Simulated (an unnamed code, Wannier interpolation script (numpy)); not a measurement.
# honeycomb sheet of GaBi: intrinsic spin Hall effect

Aim: the intrinsic spin Hall conductivity of honeycomb sheet of GaBi and its change with filling.

Program: the unnamed code. Level of theory: PBE, plane waves, spinors with spin–orbit coupling; Wannier interpolation. Results are calculated unless marked as measured.

## 1. The structure

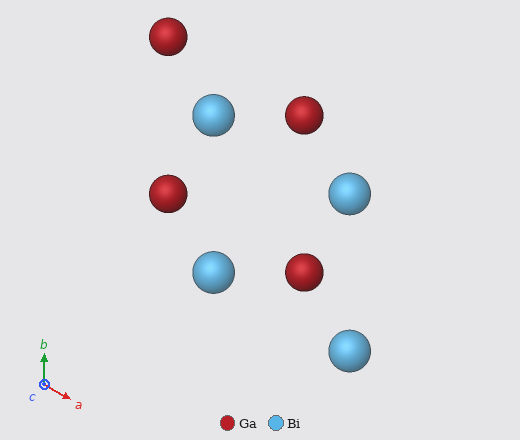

The starting structure, seen from above (gallium red, bismuth blue). 2×2×1 cells are drawn.

The cell holds 2 atoms: 1 Ga and 1 Bi. Its edges and angles: a = 4.560 Å, b = 4.560 Å, c = 13.600 Å, α = 90.0°, β = 90.0°, γ = 120.0°. own sheet built from covalent radii, 13 A of vacuum; start for a relaxation. Vacuum lies along c.

 

## 2. Coarse relaxation

The built sheet is only a guess, so atoms and in-plane cell are relaxed first, cheaply: no spin–orbit coupling and a coarse mesh. The height of the cell is held.

input.yaml reads:

```yaml
crystal:
  lattice:
    - [4.559605, 0.0, 0.0]
    - [-2.279803, 3.948734, 0.0]
    - [0.0, 0.0, 13.6]
  atoms:
    - { symbol: Ga, position: [0.33333333, 0.66666667, 0.52205882] }
    - { symbol: Bi, position: [0.66666667, 0.33333333, 0.47794118] }
kpoints:
  mp_grid: { grid: [4, 4, 1] }
scf:
  occupations: { method: fermi_dirac, width: 0.05 }
  max_iter: 100
hamiltonian:
  xc: pbe
relax:
  adjacent_minimum: "off"
  f_tol: 0.05
  max_steps: 40
  cell: { fix: [c, alpha, beta] }
```

Run with:

```sh
dft run input.yaml --threads 4 --pin off --max-ram 10240MiB --backend cpu --events-out ev --progress --plain --runs-dir out
```

Numbers of over 12 decimals in the logs are rounded to 6 here.

The log of the run:

```text
Engine: dft, x86_64-unknown-linux-gnu
Pseudopotentials: kind: paw
Pseudopotential: Ga, paw, valence charge 13, recommended cutoff 420 eV (normal), Ga.paw
Pseudopotential: Bi, paw, valence charge 15, recommended cutoff 420 eV (normal), Bi.paw
Functional definition: PBE
  parameter kappa = 0.804
  parameter beta = 0.066725
  exchange = pbe_x(kappa = kappa, mu = beta*pi^2/3)
[...]
--- Relaxed structure (4 steps of the walk, 3 accepted, 1 SCFs on fresh bases) ---
  F+E_penalty+E_count = -16178.80233604 eV   max|allowed force component| = 2.268e-2 eV/Å   (the final SCF, on the basis selected at the relaxed cell)
  cell:  # Å, volume = 244.9940 Å³
    - [4.560820, 2.8875204121663003e-7, 0]
    - [-2.280410, 3.949786, 0]
    - [0, 0, 13.6]
  atoms:
    - { symbol: Ga, position: [0.333333, 0.666667, 0.528555] }
    - { symbol: Bi, position: [0.666667, 0.333333, 0.471445] }
[key lines of the parts left out:]
SCF converged after 6 iterations
Free energy (F): -16178.802336 eV
Fermi energy:    -1.435698 eV
P = ⅓ Tr σ = -0.0224 GPa (-0.224 kbar)
```

It took 2.3 s on 4 threads of AMD EPYC 9R14 (Zen 4), shared host; peak memory 0.54 GiB.

Step by step:

| step | energy less that of the first step (eV) | largest force component (eV/Å) | pressure (GPa) | volume (Å³) |
| --- | --- | --- | --- | --- |
| 1 | 0.0000 | 0.3773 | 0.30 | 244.86 |
| 2 | 0.0150 | 0.5739 | -0.33 | 244.17 |
| 3 | -0.0334 | 0.0819 | 0.03 | 245.51 |
| 4 | -0.0346 | 0.0226 | -0.02 | 244.99 |
| 5* | -0.0346 | 0.0227 | -0.02 | 244.99 |

Relaxation steps marked * repeat the geometry before them on a plane-wave basis chosen anew for their cell, so energy and pressure can jump there. Relaxation step 2 was tried and not accepted.

The run keeps the 6 symmetry operations that it works with, so distortions that break them were not tested.

| cell as run | before | after | change |
| --- | --- | --- | --- |
| a (Å) | 4.560 | 4.561 | +0.0 % |
| b (Å) | 4.560 | 4.561 | +0.0 % |

The atoms that moved most (Å, along periodic axes as changes of fractional coordinates times the final cell, across vacuum about the mean position):

| atom | dx | dy | dz | length |
| --- | --- | --- | --- | --- |
| Ga1 | 0.000 | 0.000 | 0.088 | 0.088 |
| Bi2 | 0.000 | 0.000 | -0.088 | 0.088 |

The relaxed structure:

```xyz
2
Lattice="4.5608 0.0000 0.0000 -2.2804 3.9498 0.0000 0.0000 0.0000 13.6000" Properties=species:S:1:pos:R:3
Ga    0.0000    2.6332    7.1883
Bi    2.2804    1.3166    6.4117
```

## 3. Relaxation

A finer mesh and a tighter force limit carry the relaxation on; a new start also renews the basis for the changed cell.

input.yaml reads:

```yaml
crystal:
  lattice:
    - [4.5608198736, 2.888e-07, 0.0]
    - [-2.2804101869, 3.9497857283, 0.0]
    - [0.0, 0.0, 13.6]
  atoms:
    - { symbol: Ga, position: [0.3333333333, 0.6666666667, 0.5285550107] }
    - { symbol: Bi, position: [0.6666666667, 0.3333333333, 0.4714449893] }
kpoints:
  mp_grid: { grid: [6, 6, 1] }
scf:
  occupations: { method: fermi_dirac, width: 0.05 }
  max_iter: 100
hamiltonian:
  xc: pbe
relax:
  adjacent_minimum: "off"
  f_tol: 0.01
  max_steps: 60
  cell: { fix: [c, alpha, beta] }
```

The log of the run:

```text
[...]
Crystal: 2 atoms, lattice volume = 244.994 Å³
Basis set: ecut = 420 eV, 4839 PW (Γ), exchange–correlation on 64×64×192 points (8 copies of the dense FFT grid, shifted against one another)
Bands: 18, of which v1, the nominal top of the filled ones, is band 14 counted from 1 (13 counted from 0)
Symmetry: 6 space group operations
[...]
k-points: 7 of 36 (time reversal used)
[...]
-0.000000      -0.013134       0.000000
        0.000000       0.000000       0.001235
  P = ⅓ Tr σ = -0.0083 GPa (-0.083 kbar)
--- Relaxed structure (4 steps of the walk, 3 accepted, 1 SCFs on fresh bases) ---
[...]
cell:  # Å, volume = 241.9937 Å³
    - [4.532807, 2.8702152461871194e-7, 0]
    - [-2.266404, 3.925526, 0]
    - [0, 0, 13.6]
  atoms:
    - { symbol: Ga, position: [0.333333, 0.666667, 0.528723] }
    - { symbol: Bi, position: [0.666667, 0.333333, 0.471277] }
[key lines of the parts left out:]
SCF converged after 6 iterations
Free energy (F): -16178.886156 eV
Fermi energy:    -1.370239 eV
```

Wall time 3 s (4 threads); peak memory 0.56 GiB.

Relaxation path:

| step | energy less that of the first step (eV) | largest force component (eV/Å) | pressure (GPa) | volume (Å³) |
| --- | --- | --- | --- | --- |
| 1 | 0.0000 | 0.0239 | -0.13 | 244.99 |
| 2 | -0.0019 | 0.0104 | -0.03 | 242.70 |
| 3 | -0.0019 | 0.0297 | 0.00 | 241.25 |
| 4 | -0.0021 | 0.0023 | -0.01 | 241.99 |
| 5* | -0.0019 | 0.0023 | -0.01 | 241.99 |

Relaxation steps marked * repeat the geometry before them on a plane-wave basis chosen anew for their cell, so energy and pressure can jump there. Relaxation step 3 was tried and not accepted.

Forces are held to the 6 operations that the run works with; a distortion that breaks them can't arise in this run.

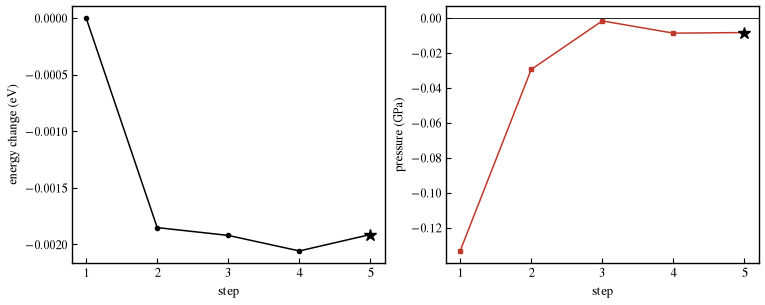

Energy and pressure along the relaxation. Stars mark steps on a basis chosen anew.

| cell as run | before | after | change |
| --- | --- | --- | --- |
| a (Å) | 4.561 | 4.533 | -0.6 % |
| b (Å) | 4.561 | 4.533 | -0.6 % |

The relaxed structure:

```cif
data_structure
_symmetry_space_group_name_H-M 'P 1'
_symmetry_Int_Tables_number 1
_cell_length_a 4.5328
_cell_length_b 4.5328
_cell_length_c 13.6000
_cell_angle_alpha 90.000
_cell_angle_beta 90.000
_cell_angle_gamma 120.000
_cell_volume 241.99
loop_
_atom_site_label
_atom_site_type_symbol
_atom_site_fract_x
_atom_site_fract_y
_atom_site_fract_z
_atom_site_occupancy
Ga1 Ga 0.33333 0.66667 0.52872 1
Bi2 Bi 0.66667 0.33333 0.47128 1
```

## 4. SCF on spinors

Without spin–orbit coupling the spin Hall conductivity of a non-magnetic crystal vanishes, so the run uses two-component states. It also sets the energy scale for the windows of the Wannier step. A path through the zone is solved too, as a test for the model.

input.yaml reads:

```yaml
crystal:
  lattice:
    - [4.532807363, 2.87e-07, 0.0]
    - [-2.26640393, 3.9255261833, 0.0]
    - [0.0, 0.0, 13.6]
  atoms:
    - { symbol: Ga, position: [0.3333333333, 0.6666666667, 0.5287231356] }
    - { symbol: Bi, position: [0.6666666667, 0.3333333333, 0.4712768644] }
kpoints:
  mp_grid: { grid: [6, 6, 1] }
  band_path:
    path:
      - [0.0, 0.0, 0.0]
      - [0.5, 0.0, 0.0]
      - [0.3333333333, 0.3333333333, 0.0]
      - [0.0, 0.0, 0.0]
    npoints: 15
scf:
  occupations: { method: fermi_dirac, width: 0.05 }
  n_extra_bands: 10
  max_iter: 120
hamiltonian:
  xc: pbe
magnetization:
  noncollinear: true
  spin_orbit: true
output:
  write_bands: true
  eigenvalues: true
checkpoint:
  write: ck
```

The log of the run:

```text
[...]
non-collinear run that drives no moment, with spin-orbit: no starting moment large enough to seed its density (crystal.atoms[].spin), no starting occupations that ask for one, no magnetisation constraint and no magnetic field, so the semilocal B_xc is pinned to zero
Crystal: 2 atoms, lattice volume = 241.994 Å³
Basis set: ecut = 420 eV, 4707 PW (Γ)
Bands: 38, of which v1, the nominal top of the filled ones, is band 28 counted from 1 (27 counted from 0)
Symmetry: 6 space group operations + 6 with time reversal
[...]
k-points: 7 of 36 (time reversal used)
Projection manifold: j_resolved (fully-relativistic pseudo-atomic orbitals)
[...]
SCF iter   1: F=—  HF=-16220.969231 eV  |F-HF|=—  |Δ(HF+E_count)|=         —  Δρ=1.05e-2  dr2=4.42e-1  dr2_m=0.00e0 (ungated)  ethr=1.58e-3  |M|=0.00e0 ∫|m|=0.00e0 μB  |m|>n=0.0e0 m-floor=0.0e0 τ_xc=0.0e0  β_m=1.00  ⟨swp⟩=1.7  Hψ=2000  notcnv=0
[...]
spin=Noncollinear: LDOS preconditioning applied to the charge; magnetization (m_x, m_y, m_z) channels mix plain (no charge-response kernel on spin).
SCF iter   2: F=—  HF=-16220.942221 eV  |F-HF|=—  |Δ(HF+E_count)|=   2.70e-2  Δρ=6.07e-3  dr2=3.72e-1  dr2_m=0.00e0 (ungated)  ethr=1.58e-3  |M|=0.00e0 ∫|m|=0.00e0 μB  |m|>n=0.0e0 m-floor=0.0e0 τ_xc=0.0e0  β_m=0.48  ⟨swp⟩=3.9  Hψ=802  notcnv=0  defer=21
[...]
spin=Noncollinear: Resta preconditioning applied to the charge; magnetization (m_x, m_y, m_z) channels mix plain (no charge-response kernel on spin).
SCF iter   3: F=—  HF=-16220.859150 eV  |F-HF|=—  |Δ(HF+E_count)|=   8.31e-2  Δρ=2.40e-3  dr2=3.25e-2  dr2_m=0.00e0 (ungated)  ethr=1.33e-3  |M|=0.00e0 ∫|m|=0.00e0 μB  |m|>n=0.0e0 m-floor=0.0e0 τ_xc=0.0e0  β_m=0.45  ⟨swp⟩=3.4  Hψ=468  notcnv=0  defer=25
[...]
SCF iter   8: F=-16220.854054 eV  HF=-16220.854054 eV  |F-HF|=3.76e-8  |Δ(HF+E_count)|=   4.40e-7  Δρ=3.46e-6  dr2=2.28e-8  dr2_m=0.00e0 (ungated)  ethr=3.57e-10  |M|=0.00e0 ∫|m|=0.00e0 μB  |m|>n=0.0e0 m-floor=0.0e0 τ_xc=0.0e0  ⟨swp⟩=13.6  Hψ=1248  notcnv=0
SCF 1 converged in 8 iterations: F = -16220.854054 eV  dr2 = 2.28e-8
[...]
NSCF: frozen V_eff on 46 k-points
SCF converged after 8 iterations
Magnetization: |M| = 0.0000 μB,  M = (+0.0000, +0.0000, +0.0000) μB
Absolute magnetization: 0.0000 μB (∫|m|)
  site 0: m = (+0.0000, +0.0000, +0.0000) μB, |m| = 0.0000 μB  (R = 1.13 Å)
  site 1: m = (+0.0000, +0.0000, +0.0000) μB, |m| = 0.0000 μB  (R = 1.13 Å)
Free energy (F): -16220.854054 eV
[...]
Internal energy: -16220.851995 eV  (E = F + TS)
E sigma→0 (E₀):  -16220.853025 eV
Entropy (-TS):   -0.002058 eV (-1.029 meV/atom)
Fermi energy:    -1.011029 eV
[...]
--- Band table (eV; the first three rows and the last of 7) ---
  k-point 0: bands = [... 24 lower, -2.4549, -2.4549, -1.1099, -1.1099, -0.9121, -0.9121, 1.2166, 1.2166, ... 6 higher]
  k-point 1: bands = [... 24 lower, -3.5027, -2.4281, -2.1374, -1.6674, -0.0569, 0.4429, 1.2882, 1.2890, ... 6 higher]
  k-point 2: bands = [... 24 lower, -3.3482, -2.8455, -2.2471, -2.1277, -0.2176, 0.1840, 0.9491, 0.9621, ... 6 higher]
  k-point 6: bands = [... 24 lower, -4.6337, -3.7198, -1.9056, -1.5660, -0.5254, -0.3368, 2.9129, 3.0635, ... 6 higher]
```

Wall time 9.6 s (4 threads); peak memory 1.1 GiB; 37 s of CPU time.

The column dr2 measures how far the density is from self-consistency, as an energy; F and HF (Harris–Foulkes) agree once it is small.

Numbers from this step:

```
Fermi energy                      : -1.011 eV
gap, the smaller of mesh and path : 0.198 eV
```

The run, held to time reversal, converged; its Fermi energy lies at -1.01 eV on this program's zero.

## 5. Topological invariants

The run restarts from the converged density, follows the filled states over planes of the zone, and reads parities where the symmetry of the state allows it.

input.yaml, the sections that differ from step 4:

```yaml
kpoints:
  mp_grid: { grid: [6, 6, 1] }
checkpoint:
  read: ck
output:
  topological_invariants: true
# crystal, scf, hamiltonian, magnetization: as in step 4
```

The log of the run:

```text
[...]
Crystal: 2 atoms, lattice volume = 241.994 Å³
Basis set: ecut = 420 eV, 4707 PW (Γ)
Bands: 38, of which v1, the nominal top of the filled ones, is band 28 counted from 1 (27 counted from 0)
Symmetry: 6 space group operations + 6 with time reversal
[...]
k-points: 7 of 36 (time reversal used)
[...]
--- Topological invariants of the lowest 28 bands, as many as the electrons (of this functional, at the state reached) ---
  two sampled axes: the sheet's index is ν = 1
  bands 28 and 29 are separated throughout the plane, as estimated from the states at the SCF's k-points
  smallest direct gap kept (no minimum is searched for): 0.1868 eV, known to 4.6e-4 eV, at k = (0.0104, 0.9896, 0.0000) in reciprocal vectors
  plane       ν
  k3 = 0      1
[key lines of the parts left out:]
Converged-ψ floor refinement (derivative, response, wavefunction or occupation consumer): ⟨swp⟩=6.4  Hψ=1996  notcnv=0
SCF converged after 3 iterations
Magnetization: |M| = 0.0000 μB,  M = (+0.0000, +0.0000, +0.0000) μB
Free energy (F): -16220.854054 eV
Fermi energy:    -1.011057 eV
```

Run time: 10 s. Hardware: 4 threads; peak memory 1.3 GiB; 38 s of CPU time.

Planes of the zone:

| normal | place | result |
| --- | --- | --- |
| b3 | centre | ν = 1 |

The Z₂ index is 1: the filled bands are those of a quantum spin Hall system, with protected edge states across the direct gap.

## 6. The Wannier set

Hall sums need up to millions of k-points, far too many to solve directly. Wannier functions carry the Hamiltonian from a coarse mesh to any point. States in the frozen window are kept exactly on the mesh, and the wide outer window gives the s and p orbitals states to project on.

Trial orbitals: Ga 4s, Ga 4p, Bi 6s and Bi 6p (16 spinor functions). The windows are counted from the Fermi energy of the run before: outer to 10.5 eV above it, frozen to 3.1 eV.

input.yaml: that of step 5 with these lines changed.

```diff
@@ -22,2 +22,10 @@
 output:
-  topological_invariants: true
+  wannier:
+    kmesh: [4, 4, 1]
+    projections:
+      - { species: Ga, l: s, shell: 4 }
+      - { species: Ga, l: p, shell: 4 }
+      - { species: Bi, l: s, shell: 6 }
+      - { species: Bi, l: p, shell: 6 }
+    seedname: w
+    disentanglement: { window: [-12.41, 9.51], frozen_window: [-12.41, 2.09] }
```

The log of the run:

```text
[...]
Crystal: 2 atoms, lattice volume = 241.994 Å³
Basis set: ecut = 420 eV, 4707 PW (Γ)
Bands: 38, of which v1, the nominal top of the filled ones, is band 28 counted from 1 (27 counted from 0)
Symmetry: 6 space group operations + 6 with time reversal
[...]
k-points: 7 of 36 (time reversal used)
Projection manifold: j_resolved (fully-relativistic pseudo-atomic orbitals)
[...]
SCF iter   3: F=-16220.854054 eV  HF=-16220.854054 eV  |F-HF|=9.65e-9  |Δ(HF+E_count)|=   1.60e-8  Δρ=1.47e-6  dr2=3.99e-9  dr2_m=0.00e0 (ungated)  ethr=3.51e-11  |M|=0.00e0 ∫|m|=0.00e0 μB  |m|>n=0.0e0 m-floor=0.0e0 τ_xc=0.0e0  ⟨swp⟩=1.0  Hψ=596  notcnv=0
SCF 1 converged in 3 iterations: F = -16220.854054 eV  dr2 = 3.99e-9
[...]
WARN: eigensolver did not converge in 6 slots of this pass, the one above among them; of largest residual over every band (k=5): 4 band(s) unlocked (lowest unlocked band 34, counted from 0; max residual 9.54e-4 eV among the unlocked bands, 9.54e-4 eV over every band); of lowest unlocked band (k=2): band 34
the Wannier pass solved 6 of the 16 points of its mesh, and has the states at the others by symmetry: states obtained by the crystal's operations at points that were solved too leave a residual of 5.12e-13 eV (read by the count's bands and the next), within 6.67e-6 eV
[...]
SCF converged after 3 iterations
Magnetization: |M| = 0.0000 μB,  M = (+0.0000, +0.0000, +0.0000) μB
Absolute magnetization: 0.0000 μB (∫|m|)
  site 0: m = (+0.0000, +0.0000, +0.0000) μB, |m| = 0.0000 μB  (R = 1.13 Å)
  site 1: m = (+0.0000, +0.0000, +0.0000) μB, |m| = 0.0000 μB  (R = 1.13 Å)
Free energy (F): -16220.854054 eV
[...]
Internal energy: -16220.851995 eV  (E = F + TS)
E sigma→0 (E₀):  -16220.853025 eV
Entropy (-TS):   -0.002059 eV (-1.029 meV/atom)
Fermi energy:    -1.011057 eV
[...]
--- Band table (eV; the first three rows and the last of 7) ---
  k-point 0: bands = [... 24 lower, -2.4549, -2.4549, -1.1100, -1.1100, -0.9121, -0.9121, 1.2165, 1.2165, ... 6 higher]
  k-point 1: bands = [... 24 lower, -3.5028, -2.4281, -2.1374, -1.6675, -0.0569, 0.4429, 1.2882, 1.2890, ... 6 higher]
  k-point 2: bands = [... 24 lower, -3.3483, -2.8455, -2.2471, -2.1277, -0.2176, 0.1840, 0.9491, 0.9621, ... 6 higher]
  k-point 6: bands = [... 24 lower, -4.6337, -3.7198, -1.9057, -1.5660, -0.5254, -0.3368, 2.9129, 3.0635, ... 6 higher]
```

Elapsed: 12 s, on 4 threads; peak memory 1.1 GiB; 45 s of CPU time.

The run warns that some states missed the solver's threshold; the test on the path below shows whether that reached the model.

The run wrote the overlaps, projections and energies for the next step.

(Part 1 of 2 ends here.)

[Logs and program files are shortened in this print: banners, set-up blocks, solver, clock and traceback lines can be left out without a mark of their own.]

[Logs are printed without paths, hosts, clocks, repeated set-up lines and the standing remarks that a program may print on its own settings, such as how far it seeks lower states.]

[Hosts, paths, dates, database ids (printed as entryN), source tags and the programs' standing remarks are cut or masked in the printed files.]

[Where a cell is said to come from a database of computed structures, the database is the Materials Project.]

[Lattice constants of own cells that a recipe calls measured were typed without a cited source.]
